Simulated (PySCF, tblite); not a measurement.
**C5H7F3SeSi: geometry, infrared bands and NMR shifts**

What infrared bands and NMR shifts should C5H7F3SeSi (`CC#C[SiH2][Se]CC(F)(F)F`) show?

The runs use tblite 0.8.0 and PySCF 2.14.0, with density-fitted response routines of our own; the level of theory stands in each step. All values are computed, except where a source is named. Atoms count from 0, in the outputs and in this text.

### 1 Starting geometry

17 atoms, charge 0, multiplicity 1; geometry from: force field or distance geometry start.

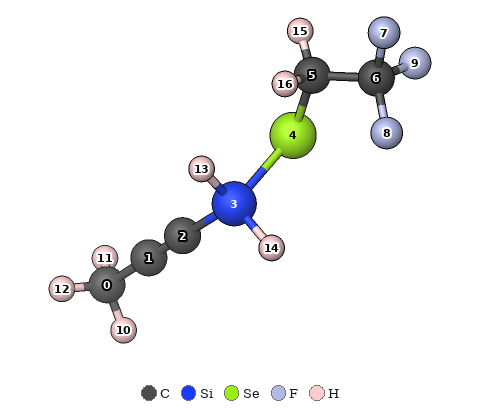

The starting geometry (carbon dark grey, silicon blue, selenium green, fluorine light blue, hydrogen pink), atoms numbered.

### 2 Optimising the geometry with GFN2-xTB

Job settings and geometry (Å):

```
{"job": {"kind": "relax", "xc": "GFN2-xTB", "basis": "xTB"}, "charge": 0, "multiplicity": 1}
C      4.635100    -0.431400    -0.334400
C      3.227200     0.004500    -0.217300
C      2.087600     0.355700    -0.114800
Si     0.358400     0.928000     0.018200
Se    -1.049500    -0.866300    -0.193300
C     -2.612500    -0.471900     0.885500
C     -3.841700    -0.150500     0.053900
F     -4.889400     0.116200     0.947600
F     -3.542800     0.888100    -0.759000
F     -4.278400    -1.261000    -0.651600
H      5.006500    -0.154800    -1.357300
H      4.714600    -1.538300    -0.232700
H      5.265800     0.082200     0.430800
H      0.086000     1.457200     1.384100
H      0.004000     1.944900    -0.972800
H     -2.778000    -1.333500     1.579900
H     -2.399900     0.443100     1.471800
```

The run is started by

```bash
OMP_NUM_THREADS=1 python probes_run.py task.json out
```

One launch serves the whole session: the jobs run in the order shown.

Standard output:

```text
step      E/eV     max force
  0    -907.06844    2.309
  1    -907.23821    3.429
  2    -907.35087    1.725
  3    -907.41223    0.427
  4    -907.42666    0.264
  5    -907.43740    0.206
  6    -907.44079    0.191
  7    -907.44597    0.152
  8    -907.44935    0.187
  9    -907.45283    0.155
 10    -907.45566    0.134
 11    -907.45839    0.168
 12    -907.46045    0.137
 13    -907.46197    0.109
 14    -907.46321    0.106
 15    -907.46426    0.075
 16    -907.46505    0.083
 17    -907.46577    0.090
 18    -907.46671    0.100
 19    -907.46820    0.157
 20    -907.47022    0.173
 21    -907.47216    0.112
 22    -907.47345    0.096
 23    -907.47434    0.090
 24    -907.47528    0.106
 25    -907.47629    0.092
 26    -907.47704    0.062
 27    -907.47750    0.047
 28    -907.47787    0.061
 29    -907.47834    0.068
 30    -907.47892    0.085
 31    -907.47953    0.073
 32    -907.48013    0.065
 33    -907.48073    0.067
 34    -907.48140    0.066
 35    -907.48215    0.075
 36    -907.48299    0.080
 37    -907.48399    0.093
 38    -907.48522    0.100
 39    -907.48671    0.106
 40    -907.48829    0.113
 41    -907.48975    0.088
 42    -907.49104    0.104
 43    -907.49222    0.097
 44    -907.49351    0.127
 45    -907.49513    0.130
 46    -907.49715    0.122
 47    -907.49932    0.119
 48    -907.50119    0.104
 49    -907.50264    0.106
 50    -907.50378    0.086
 51    -907.50474    0.100
 52    -907.50544    0.119
 53    -907.50656    0.081
 54    -907.50772    0.068
 55    -907.50882    0.068
 56    -907.50967    0.064
 57    -907.51045    0.073
 58    -907.51099    0.063
 59    -907.51146    0.063
 60    -907.51194    0.054
 61    -907.51249    0.059
 62    -907.51301    0.047
 63    -907.51343    0.047
 64    -907.51375    0.049
 65    -907.51405    0.041
 66    -907.51436    0.049
 67    -907.51462    0.051
 68    -907.51482    0.047
 69    -907.51502    0.041
 70    -907.51530    0.038
 71    -907.51571    0.050
 72    -907.51619    0.055
 73    -907.51659    0.048
 74    -907.51685    0.038
 75    -907.51705    0.035
 76    -907.51726    0.044
 77    -907.51752    0.040
 78    -907.51776    0.038
 79    -907.51799    0.045
 80    -907.51825    0.045
 81    -907.51864    0.052
 82    -907.51915    0.053
 83    -907.51962    0.035
 84    -907.51988    0.040
 85    -907.52001    0.039
 86    -907.52012    0.037
 87    -907.52027    0.035
 88    -907.52049    0.038
 89    -907.52074    0.040
 90    -907.52093    0.030
 91    -907.52106    0.025
 92    -907.52115    0.021
 93    -907.52122    0.022
 94    -907.52130    0.021
 95    -907.52136    0.022
 96    -907.52143    0.023
 97    -907.52151    0.025
 98    -907.52163    0.030
 99    -907.52178    0.033
100    -907.52196    0.032
101    -907.52211    0.030
102    -907.52221    0.027
103    -907.52228    0.024
104    -907.52235    0.026
105    -907.52242    0.066
106    -907.52249    0.052
107    -907.52257    0.022
108    -907.52271    0.030
109    -907.52281    0.037
110    -907.52297    0.029
111    -907.52306    0.019
112    -907.52310    0.013
113    -907.52312    0.012
114    -907.52314    0.013
115    -907.52317    0.015
116    -907.52320    0.012
117    -907.52322    0.011
118    -907.52323    0.007
```

Relaxation path: (not every step is listed)

```tsv
step	energy from step 0 (eV)	largest force (eV/Å)
0	0.0000	2.3092
1	-0.1698	3.4290
2	-0.2824	1.7254
3	-0.3438	0.4271
4	-0.3582	0.2637
5	-0.3690	0.2056
6	-0.3723	0.1908
7	-0.3775	0.1521
8	-0.3809	0.1872
18	-0.3983	0.0996
28	-0.4094	0.0612
38	-0.4168	0.0996
48	-0.4327	0.1036
58	-0.4425	0.0630
68	-0.4464	0.0471
78	-0.4493	0.0379
88	-0.4520	0.0381
98	-0.4532	0.0298
108	-0.4543	0.0304
113	-0.4547	0.0121
114	-0.4547	0.0135
115	-0.4547	0.0151
116	-0.4548	0.0116
117	-0.4548	0.0110
118	-0.4548	0.0071
```

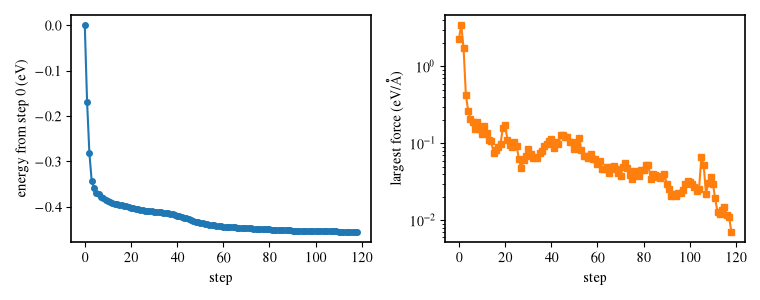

Energy and largest force along the relaxation.

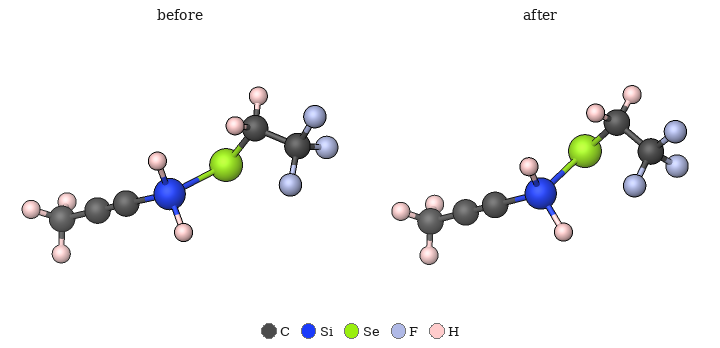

The geometry before (left) and after (right).

Close pairs (by a distance rule), those that changed most:

```tsv
bond	before (Å)	after (Å)	change (Å)
C6–F7	1.403	1.347	-0.056
C6–F9	1.386	1.335	-0.051
C0–C1	1.478	1.442	-0.037
Si3–Se4	2.291	2.326	+0.036
C0–H10	1.123	1.090	-0.033
C5–H15	1.119	1.091	-0.028
C0–H12	1.117	1.090	-0.027
C0–H11	1.114	1.090	-0.025
```

The end geometry stands in the next job.

### 3 Harmonic vibrations with GFN2-xTB

Job settings and geometry (Å):

```
{"job": {"kind": "ir", "xc": "GFN2-xTB", "basis": "xTB"}, "charge": 0, "multiplicity": 1}
C      4.491947    -0.350734    -0.377411
C      3.106878     0.031388    -0.257419
C      1.949473     0.356267    -0.154696
Si     0.175650     0.808627    -0.020212
Se    -0.923120    -1.227868     0.216170
C     -2.566411    -0.599011     1.087141
C     -3.502359     0.001118     0.073970
F     -4.680705     0.350018     0.625091
F     -3.008200     1.121441    -0.480575
F     -3.783550    -0.832265    -0.930621
H      4.870646    -0.068896    -1.359506
H      4.588497    -1.429011    -0.254849
H      5.084039     0.148740     0.388908
H     -0.113995     1.543684     1.214456
H     -0.308308     1.477394    -1.223500
H     -3.052123    -1.463990     1.540575
H     -2.335355     0.145128     1.850954
```

Standard output:

```text
mode    cm-1     km/mol
  1      -4.8      0.00
  2      14.0      0.10
  3      22.9      1.03
  4      40.6      0.06
  5      68.7      3.24
  6     115.2      1.71
  7     135.0      2.19
  8     148.7      6.11
  9     193.3      4.61
 10     282.5      6.49
 11     313.7      0.03
 12     317.2      3.92
 13     332.0      1.25
 14     349.2     60.83
 15     455.9     72.14
 16     464.2     18.70
 17     472.5      5.33
 18     550.4      3.37
 19     566.2     41.36
 20     574.5     34.15
 21     643.4      5.64
 22     683.6    604.48
 23     745.9    226.79
 24     808.5      0.78
 25     821.6     13.56
 26     989.0    168.00
 27    1011.1      6.55
 28    1011.6      6.07
 29    1030.4    321.38
 30    1118.1      1.94
 31    1160.3    116.53
 32    1171.1     86.45
 33    1204.8    145.01
 34    1379.0      5.63
 35    1395.7     11.03
 36    1439.7      8.86
 37    1440.3      8.93
 38    2225.3    255.30
 39    2289.1    204.41
 40    2314.9    329.97
 41    2971.4      4.56
 42    2989.8      0.76
 43    3008.0     11.90
 44    3009.4     12.00
 45    3014.4     13.27
```

The strongest bands and the atoms that carry them (share of the mass-weighted mode):

```tsv
cm⁻¹	km/mol	atoms
684	604.5	H14 43 %, H13 41 %, Si3 12 %
746	226.8	H13 48 %, H14 46 %
989	168.0	C6 30 %, H16 26 %, H15 24 %, F8 11 %
1030	321.4	C6 64 %, F7 20 %
1205	145.0	C6 43 %, C5 26 %, H15 16 %
2225	255.3	H13 96 %
2289	204.4	H14 96 %
2315	330.0	C1 53 %, C2 46 %
```

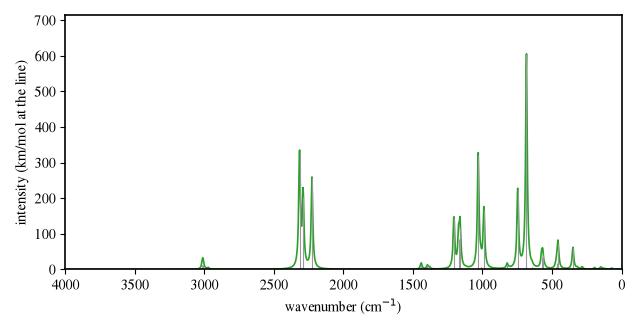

The infrared spectrum from these modes, unscaled. Lines are broadened to a width of 14 cm⁻¹ (Lorentzian).

### 4 Nuclear shieldings: PBE0/pcSseg-1

Same as in step 3 but for these lines:

```diff
@@ -1,2 +1,2 @@
-{"job": {"kind": "ir", "xc": "GFN2-xTB", "basis": "xTB"}, "charge": 0, "multiplicity": 1}
+{"job": {"kind": "nmr", "xc": "PBE0", "basis": "pcSseg-1"}, "charge": 0, "multiplicity": 1}
 C      4.491947    -0.350734    -0.377411
```

Method: GIAO PBE0/pcSseg-1 NMR shielding, non-relativistic, gas phase.

Standard output:

```text
coarse grid: 72848 points
cycle   1  E = -3183.9106810101  dE =  3.120e-01  |g| = 1.125e+00  |ddm| = 4.152e+00
cycle   2  E = -3183.7823566046  dE =  1.283e-01  |g| = 1.373e+00  |ddm| = 1.412e+00
cycle   3  E = -3184.0693346494  dE = -2.870e-01  |g| = 2.039e-01  |ddm| = 8.541e-01
cycle   4  E = -3184.0741263364  dE = -4.792e-03  |g| = 9.048e-02  |ddm| = 1.678e-01
cycle   5  E = -3184.0756939117  dE = -1.568e-03  |g| = 4.184e-02  |ddm| = 9.219e-02
cycle   6  E = -3184.0760971666  dE = -4.033e-04  |g| = 7.153e-03  |ddm| = 3.105e-02
cycle   7  E = -3184.0761095729  dE = -1.241e-05  |g| = 1.855e-03  |ddm| = 8.316e-03
cycle   8  E = -3184.0761104633  dE = -8.904e-07  |g| = 5.103e-04  |ddm| = 2.429e-03
final grid: 153456 points
cycle   9  E = -3184.0761029929  dE = -7.720e-08  |g| = 6.392e-04  |ddm| = 3.313e-03
cycle  10  E = -3184.0761028921  dE =  1.008e-07  |g| = 8.908e-04  |ddm| = 1.639e-03
cycle  11  E = -3184.0761030897  dE = -1.975e-07  |g| = 1.989e-04  |ddm| = 9.023e-04
cycle  12  E = -3184.0761030991  dE = -9.410e-09  |g| = 2.977e-05  |ddm| = 1.586e-04
cycle  13  E = -3184.0761030993  dE = -2.110e-10  |g| = 7.528e-06  |ddm| = 3.089e-05
converged SCF energy = -3184.0761030993

GIAO shielding tensors (ppm)
atom      isotropic    diamagn.    paramagn.     s11        s22        s33       span
  0 C      180.796     251.784     -70.987    171.948    172.406    198.035     26.087
  1 C       67.606     275.774    -208.168    -29.790    -23.781    256.388    286.177
  2 C      108.048     258.087    -150.039     22.298     30.508    271.338    249.040
  3 Si     398.078     882.042    -483.964    370.704    386.868    436.662     65.957
  4 Se    1945.101    3004.037   -1058.935   1626.352   1732.525   2476.427    850.075
  5 C      151.483     252.358    -100.875    132.596    151.833    170.021     37.424
  6 C       51.005     243.882    -192.876     43.501     50.737     58.778     15.276
  7 F      250.048     465.489    -215.441    158.866    249.709    341.568    182.702
  8 F      254.083     479.130    -225.047    174.541    246.446    341.262    166.721
  9 F      252.505     473.862    -221.357    171.807    250.523    335.184    163.377
 10 H       29.566      26.663       2.903     24.465     27.785     36.448     11.982
 11 H       29.562      29.357       0.205     24.320     28.328     36.039     11.720
 12 H       29.582      26.201       3.381     24.489     27.744     36.512     12.023
 13 H       26.579      30.530      -3.951     22.502     25.615     31.621      9.119
 14 H       26.331      30.095      -3.764     21.132     26.370     31.492     10.359
 15 H       28.794      28.957      -0.162     22.285     27.621     36.478     14.193
 16 H       28.851      31.181      -2.330     22.982     28.127     35.443     12.461
```

Run time: 1.7 min. Hardware: 1 thread of Arm Neoverse N1, shared host; peak memory 1.1 GiB.

Shifts follow as δ = σ(reference) − σ, with reference shieldings (ppm) from runs at the same level and on the same kind of geometry: 1H TMS 31.72, 13C TMS 186.9, 29Si TMS 349.2, 19F CFCl3 170.9, 77Se Me2Se 1758. The references are single molecules in the gas phase, so shifts against H2O, NH3, PH3, H3PO4 or CFCl3 are not on the usual liquid scales and can be off by tens of ppm. Atoms listed in one row are averaged.

```tsv
atoms	environment	σ (ppm)	δ (ppm)
C6	CF3 carbon	51.0	135.9
C1	alkyne carbon	67.6	119.3
C2	alkyne carbon	108.0	78.9
C5	sp3 CH2 bonded to Se	151.5	35.4
C0	propargylic methyl carbon	180.8	6.1
H13, H14	hydrogen on a silicon bonded to C, Se	26.46	5.26
H15, H16	hydrogen on an sp3 CH2 bonded to Se	28.82	2.89
H10, H11, H12	hydrogen on a propargylic methyl carbon	29.57	2.15
Si3	silicon bonded to C, Se, 2 H	398.1	-48.9
Se4	selenium bonded to C, Si	1945	-187
F7, F8, F9	fluorine of a CF3 group	252.2	-81.3
```

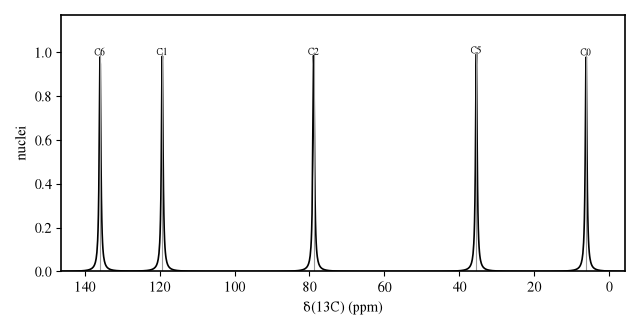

13C lines at the computed shifts, without couplings. Lines are broadened to a width of 0.52 ppm (Lorentzian).

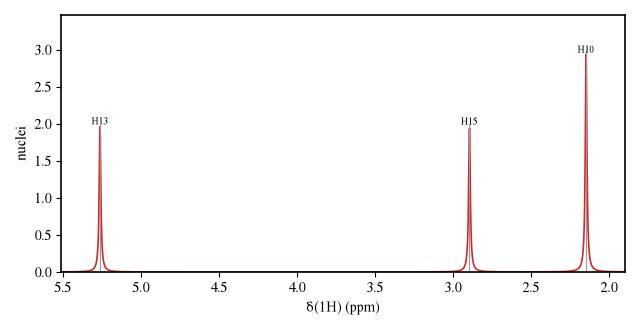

1H lines at the computed shifts, without couplings. Lines are broadened to a width of 0.01 ppm (Lorentzian).

Charges from the same density, by scheme (e):

```tsv
atoms	Mulliken	IAO	Hirshfeld	ESP fit
C0	-0.16	-0.44	-0.09	-0.58
C1	-0.09	0.03	-0.01	0.31
C2	-0.45	-0.39	-0.19	-0.49
Si3	0.69	0.67	0.30	0.41
Se4	-0.32	-0.08	-0.05	-0.12
C5	-0.37	-0.42	-0.11	-0.74
C6	0.80	0.81	0.25	0.81
F7, F8, F9	-0.27	-0.28	-0.09	-0.24
```

IAO charges:

C0 -0.44; C1 0.03; C2 -0.39; Si3 0.67; Se4 -0.08; C5 -0.42; C6 0.81; F7 -0.29; F8 -0.29; F9 -0.28; H10 0.18; H11 0.18; H12 0.18; H13 -0.11; H14 -0.10; H15 0.19; H16 0.18

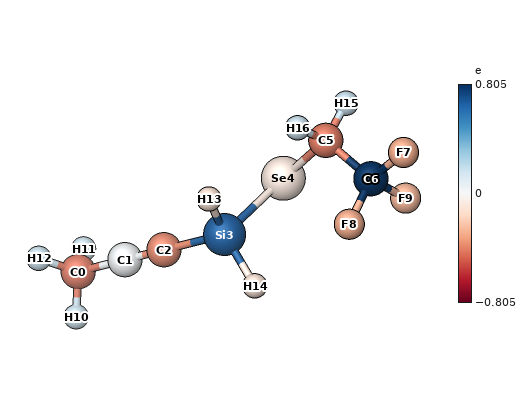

IAO charges, as colours on the atoms.

Mayer bond orders: C0–C1 1.18, C1–C2 2.50, C2–Si3 1.04, Si3–Se4 0.88, Se4–C5 1.04, C5–C6 0.97, C6–F7 0.99, C6–F8 0.98, C6–F9 1.02.

### 5 What came out

| quantity | value |
| --- | --- |
| strongest single infrared mode (GFN2-xTB) | 684 cm⁻¹, 604 km/mol |
| zero-point energy (GFN2-xTB) | 64.8 kcal/mol |
| 13C shifts against TMS (PBE0/pcSseg-1) | 135.9, 119.3, 78.9, 35.4, 6.1 ppm |
| 1H shifts against TMS (PBE0/pcSseg-1, means over atoms taken as alike) | 5.26, 2.89, 2.15 ppm |
| 29Si shifts against TMS (PBE0/pcSseg-1) | -48.9 ppm |
| 77Se shifts against Me2Se (PBE0/pcSseg-1) | -187 ppm |
| 19F shifts against CFCl3 (PBE0/pcSseg-1, means over atoms taken as alike) | -81.3 ppm |

What this shows: The optimisation took 118 steps and gained 0.455 eV; among the close pairs (by a distance rule), C6–F7 changed most, from 1.403 to 1.347 Å. The lowest mode is slightly imaginary (5i cm⁻¹), a soft motion within the noise of the Hessian, so the minimum is not strictly shown. The strongest single mode, at 684 cm⁻¹, moves mainly H14 and H13. Unscaled tight-binding wavenumbers are off by several per cent, some by more. Its intensities can rank the bands wrongly. At PBE0/pcSseg-1: The largest span, 850 ppm, is at Se4, where the paramagnetic term is -1059 ppm. Spin-orbit coupling is left out, which matters for shieldings and couplings at and beside the heavy atoms.
